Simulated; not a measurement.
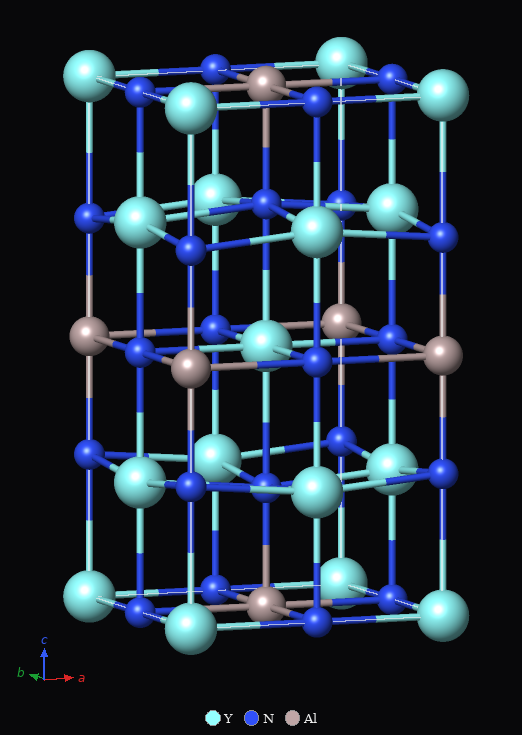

This ball-and-stick model is shown slightly off an axis. The frame is the conventional unit cell; atoms at its boundary are shown with their periodic copies.

Y₃AlN₄, space group I4/mmm (No. 139), a = 4.800 Å, b = 4.800 Å, c = 9.270 Å, α = 90.00°, β = 90.00°, γ = 90.00°. The structure comes from a structure type filled with these elements by a generator (whether the compound takes this form wasn't checked). Earlier steps of the study, as a rule a relaxation of our own, may have changed the cell and positions, so they can lie some per cent off the listed ones. It went into a calculation with the program.

This one geometry was computed with an electronic-structure code (DFT, plane waves, PAW) at five levels of theory: PBE0, HSE06, r2SCAN, PBE and PBE with spin-orbit coupling. It was relaxed beforehand with r2SCAN.

> Which level gives the highest pressure at this volume, and what does that say about its equilibrium volume?

Highest: PBE (1.8 GPa) and PBE with spin-orbit coupling (1.8 GPa), which points to the largest equilibrium volume. Lowest, with the smallest volume: PBE0 (-1.6 GPa) and HSE06 (-1.6 GPa). Levels within 0.5 GPa of each other can't be told apart.

> How does the band gap change with the level of theory?

PBE with spin-orbit coupling: a gap of 0.43 eV, direct; PBE: a gap of 0.44 eV, direct; r2SCAN: a gap of 0.84 eV, direct; HSE06: a gap of 1.47 eV, direct; PBE0: a gap of 2.15 eV, direct.

> Collect the results in a table.

| level | cutoff (eV) | k-mesh of the run's cell | gap (eV) | pressure (GPa) |
| --- | --- | --- | --- | --- |
| PBE0 | 420 | 4×4×4 | 2.15 | -1.6 |
| HSE06 | 420 | 4×4×4 | 1.47 | -1.6 |
| r2SCAN | 500 | 8×8×8 | 0.84 | 0.0 |
| PBE | 420 | 8×8×8 | 0.44 | 1.8 |
| PBE with spin-orbit coupling | 420 | 8×8×8 | 0.43 | 1.8 |

Gaps are taken on the k-mesh, the band path or extra points of each run.

Run times: 5 timed runs behind this (inputs of 8 atoms) needed 6.8 to 52 s of wall time each (median 10 s), on 2 threads of AMD EPYC 7R13 (Zen 3), plus one NVIDIA H100 GPU for 3 of the runs. Of these: PBE band structure, 8.2 s on 2 threads; r2SCAN single point, 10 s on 2 threads; HSE06 single point, 41 s on one NVIDIA H100 GPU, with 2 threads; PBE0 single point, 52 s on one NVIDIA H100 GPU, with 2 threads. The times give a sense of scale, and aren't a controlled comparison. The hosts were shared, so the times are rough. The program was a development build.
